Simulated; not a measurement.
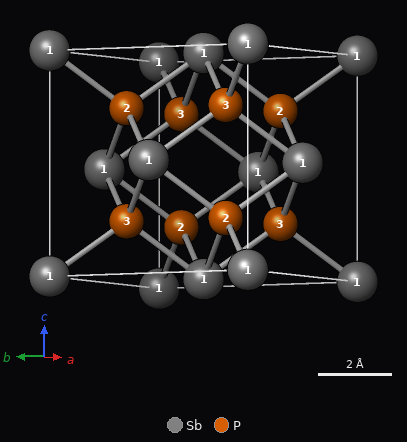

*The input geometry (ball-and-stick view of the cell 4 times as large as that of the calculation, set on its symmetry axes, seen at an oblique angle; atoms are numbered from 1 in the order of the input).*

Near neighbours in the crystal (not all of them lie inside the picture): Sb has 8 P at 2.71 Å; P has 4 Sb at 2.71 Å.

## Single-point calculation, with input and output: SbP$_{2}$

The run: single-point calculation of SbP$_{2}$ (Fm-3m, 3 atoms in the cell). Method and program: DFT PBE, scalar-relativistic, plane waves, PAW, no spin polarisation.

The structure was made by swapping elements on the sites of another compound; it need not be a known phase. It belongs to a series of runs on one base structure; here: fluorite type (Fm-3m, No. 225). Figures and captions count atoms from 1; the log counts them from 0 in places.

**The input**
```yaml
crystal:
  lattice:
    - [0.0, 3.1246681347, 3.1246681347]
    - [3.1246681347, 0.0, 3.1246681347]
    - [3.1246681347, 3.1246681347, 0.0]
  atoms:
    - { symbol: Sb, position: [0.0, 0.0, 0.0] }
    - { symbol: P, position: [0.25, 0.25, 0.25] }
    - { symbol: P, position: [0.75, 0.75, 0.75] }
basis:
  ecutwfc: 420
kpoints:
  mp_grid: { grid: [6, 6, 6] }
hamiltonian:
  xc: pbe
scf:
  occupations: { method: gaussian, width: 0.1 }
  lower_state_search: "off"
output:
  forces: true
  stress: true
  eigenvalues: true
```

Run as:
```bash
dft run input.yaml --threads 1 --pin off --max-ram 2560MiB --backend cpu --events-out ev --progress --plain --runs-dir out
```

**What the program printed**
```
Engine: dft, x86_64-unknown-linux-gnu
Pseudopotentials: kind: paw
Pseudopotential: Sb, paw, valence charge 15, recommended cutoff 420 eV (normal), Sb.paw
Pseudopotential: P, paw, valence charge 5, recommended cutoff 420 eV (normal), P.paw
Functional definition: PBE
  parameter kappa = 0.804
  parameter beta = 0.06672455060314922
  exchange = pbe_x(kappa = kappa, mu = beta*pi^2/3)
  correlation = pbe_c(beta = beta)
Crystal: 3 atoms, lattice volume = 61.016 Å³
Basis set: ecut = 420 eV, 1243 PW (Γ), exchange–correlation on 60×60×60 points (8 copies of the dense FFT grid, shifted against one another)
Bands: 17, of which v1, the nominal top of the filled ones, is band 13 counted from 1 (12 counted from 0)
Symmetry: 48 space group operations
Space group: Fm-3m (ITA 225), of the structure as read, at distance tolerance 3.9e-5 Å
k-points: 16 of 216
Non-local potential: Sb, projectors of the file, l = 0: 2, l = 1: 2, l = 2: 2, l = 3: 2
Non-local potential: P, projectors of the file, l = 0: 2, l = 1: 2, l = 2: 2
PAW form: soft (Blöchl's): semilocal exchange-correlation on the pseudo side does not see the compensation charge
PAW one-centre angular grid: Sb, 590 points (default); XC on 64 Gauss nodes
PAW one-centre angular grid: P, 110 points (default); XC on 64 Gauss nodes
Initial density: superposition of atomic densities (neutral atoms: chi_scale 0, normalization atom), corrected by the library's trained network
Initial wavefunctions: pseudopotential atomic-orbital guess
Functional: x = pbe(κ = 0.804, μ = 0.2195149727645171), c = pbe(β = 0.06672455060314922)
SCF iter   1: F=—  HF=-7993.370143 eV  |F-HF|=—  |Δ(HF+E_count)|=         —  Δρ=1.63e-3  dr2=1.28e-3  ethr=1.77e-3  ⟨swp⟩=6.2  Hψ=1556  notcnv=0
preconditioner: auto → LDOS  [metal: Δε(μ)=0.115 eV  Ē_g=8.705 eV  σ=0.100 eV  W_gap=0.45  n_scr=14 (ndim 8)  ℏωp=18.4 eV  f_vac=0.014  D(μ)=4.34/eV (n_scr^D=58)  β→1.0]
SCF iter   2: F=—  HF=-7993.371006 eV  |F-HF|=—  |Δ(HF+E_count)|=   8.63e-4  Δρ=8.16e-4  dr2=3.47e-4  ethr=5.13e-6  ⟨swp⟩=2.1  Hψ=611  notcnv=0
preconditioner: auto → Kerker (q_TF=auto, 2.351 Å⁻¹)  [metal: Δε(μ)=0.118 eV  Ē_g=8.706 eV  σ=0.100 eV  W_gap=0.46  n_scr=14 (ndim 8)  ℏωp=18.4 eV  f_vac=0.008  D(μ)=4.28/eV (n_scr^D=58)  β→0.5]
SCF iter   3: F=—  HF=-7993.370907 eV  |F-HF|=—  |Δ(HF+E_count)|=   9.87e-5  Δρ=3.34e-4  dr2=1.21e-4  ethr=1.39e-6  ⟨swp⟩=2.0  Hψ=361  notcnv=0
SCF iter   4: F=—  HF=-7993.371036 eV  |F-HF|=—  |Δ(HF+E_count)|=   1.28e-4  Δρ=1.05e-4  dr2=1.44e-5  ethr=4.85e-7  ⟨swp⟩=2.0  Hψ=382  notcnv=0
SCF iter   5: F=—  HF=-7993.371050 eV  |F-HF|=—  |Δ(HF+E_count)|=   1.40e-5  Δρ=2.24e-5  dr2=5.16e-7  ethr=5.75e-8  ⟨swp⟩=2.0  Hψ=378  notcnv=0
SCF iter   6: F=-7993.371050 eV  HF=-7993.371050 eV  |F-HF|=4.92e-9  |Δ(HF+E_count)|=   2.91e-7  Δρ=4.86e-6  dr2=7.84e-9  ethr=4.00e-10  ⟨swp⟩=7.9  Hψ=1413  notcnv=0
SCF 1 converged in 6 iterations: F = -7993.371050 eV  dr2 = 7.84e-9
  greatest PAW one-centre occupation: 0.996 electrons in one spin orbital (limit 2), on the Sb atom at site 0 (counted from 0), in its partial waves of l = 2
SCF converged after 6 iterations
Free energy (F): -7993.371050 eV
Harris-Foulkes:  -7993.371050 eV  (|F-HF|=4.92e-9)
Internal energy: -7993.349709 eV  (E = F + TS)
E sigma→0 (E₀):  -7993.360379 eV
Entropy (-TS):   -0.021342 eV (-7.114 meV/atom)
Fermi energy:    9.908487 eV
--- Per-component energies (eV) ---
  E_band       = -136.007745
  E_kinetic    = 347.810906
  E_local      = -1821.867726  (includes V_loc(G=0)·N_el)
  E_nonlocal   = 432.386232
  E_hartree    = 817.400808
  E_xc         = -261.112166
  E_vxc        = -217.583563  (∫ρ·V_xc dr)
  E_paw        = -5715.419543  (= ΣΔE_a)
  E_vpaw       = -511.557961  (= ΣTr[D̂ρ^β])
  E_aug_tail   = 0.000005  (compensation charges beyond the density's cutoff)
  E_ewald      = -1792.548225
  E_smearing   = -0.021342  (= −TS)
  E_closure    = 0.000000  (closes the sum)
  Σ components = -7993.371050   (vs F -7993.371050, Δ=0.00e0)
--- Forces (eV/Å), atoms counted from 1 ---
  atom   1  Sb    -0.00000000     0.00000000    -0.00000000
  atom   2  P     -0.00000000    -0.00000000     0.00000000
  atom   3  P     -0.00000000     0.00000000    -0.00000000
  max |Σ_I F_I| component: 2.22e-16 eV/Å
--- Stress (GPa, compression-positive) ---
        8.832446      -0.000000       0.000000
        0.000000       8.832446      -0.000000
        0.000000      -0.000000       8.832446
  P = ⅓ Tr σ = 8.8324 GPa (88.324 kbar)
--- Band table (eV; the first three rows and the last of 16) ---
  k-point 0: bands = ["-19.6260", "-19.6260", "-19.6260", "-19.6080", "-19.6080", "-4.6980", "2.1486", "6.2468", "6.8562", "6.8562", "6.8562", "7.4003", "7.4003", "7.4003", "11.6434", "11.6434", "11.6434"]
  k-point 1: bands = ["-19.6261", "-19.6252", "-19.6252", "-19.6078", "-19.6078", "-4.4127", "1.5840", "4.3421", "6.2657", "6.2657", "6.9488", "7.8676", "7.8676", "10.0917", "11.6095", "11.6095", "11.7765"]
  k-point 2: bands = ["-19.6263", "-19.6237", "-19.6237", "-19.6074", "-19.6074", "-3.5839", "-0.0556", "3.2547", "5.7500", "5.7500", "7.3792", "7.8655", "7.8655", "11.3938", "12.5966", "12.5966", "14.4509"]
  k-point 15: bands = ["-19.6278", "-19.6221", "-19.6193", "-19.6089", "-19.6061", "-1.3383", "-0.8832", "-0.3149", "3.5635", "5.5148", "8.6020", "8.9425", "11.4753", "11.9456", "12.6474", "14.4635", "14.9448"]
```

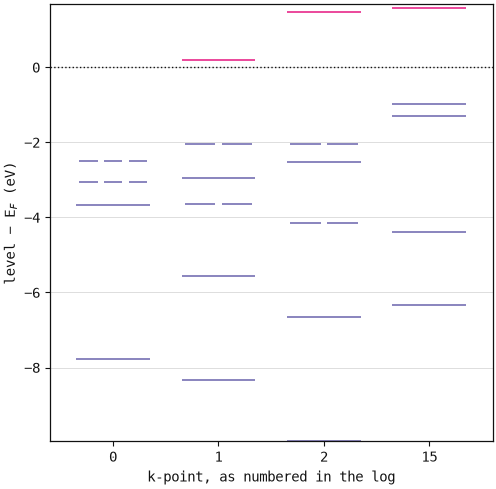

*Kohn–Sham levels near the Fermi level (dotted) at the few k-points that the log prints; levels within 0.02 eV of each other stand side by side.*

The system is metallic on the full mesh.

**Summary**

```json
{"quantity": "outcome", "value": "converged"}
{"quantity": "space group (tolerance 0.01 Å)", "value": "Fm-3m (225)"}
{"quantity": "electrons treated", "value": "25"}
{"quantity": "free energy", "value": "−7993.3711 eV"}
{"quantity": "Fermi energy", "value": "9.908 eV"}
{"quantity": "gap on the k-point mesh", "value": "none (metallic)"}
{"quantity": "pressure", "value": "8.83 GPa"}
{"quantity": "largest force (length of the vector)", "value": "under 0.001 eV/Å"}
{"quantity": "hardware", "value": "1 thread of Intel Xeon (Granite Rapids), 192 GiB of memory available, shared host"}
{"quantity": "wall time", "value": "1.1 s"}
{"quantity": "peak memory", "value": "0.36 GiB"}
```

The cell is under a pressure of 8.8 GPa at this level, so it is not at its equilibrium volume.
